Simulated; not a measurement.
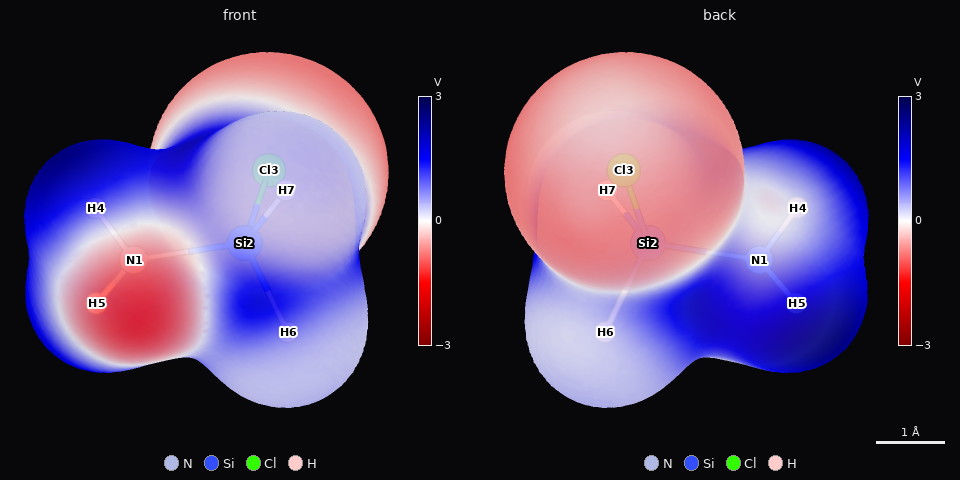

Figure 1: ClH4NSi (SMILES N[SiH2]Cl). The electrostatic potential painted on the density surface at 0.004 e/bohr³, seen from the front and from behind; the colour scale runs from red (negative) to blue (positive).

The calculation used an electronic-structure code, RKS PBE0/def2-SVP.

```yaml
atoms:
  - { symbol: N, position_ang: [-0.8529, 0.1419, -0.6825] }
  - { symbol: Si, position_ang: [0.5622, 0.1199, 0.2842] }
  - { symbol: Cl, position_ang: [0.7825, -1.5647, 1.4986] }
  - { symbol: H, position_ang: [-0.9313, -0.4815, -1.4786] }
  - { symbol: H, position_ang: [-1.7584, 0.2943, -0.2520] }
  - { symbol: H, position_ang: [0.5166, 1.2867, 1.2030] }
  - { symbol: H, position_ang: [1.7425, 0.1354, -0.6184] }
```

Q: Describe the electrostatic potential map.

A: The most negative region (about −1.2 V, or −28 kcal/mol for a unit charge) lies over N1, the most positive (about +2.5 V, or +58 kcal/mol for a unit charge) over H4 and H5. N1 is a likely acceptor of a hydrogen bond.

The PBE0/def2-SVP relaxation behind this (7 atoms in its input) needed 14 s of wall time on one thread (processor not recorded). Launch command: `dft run input.yaml --threads 1 --pin off --max-ram 2048MiB --backend cpu --events-out ev --progress --plain --runs-dir out`. The program was a development build.
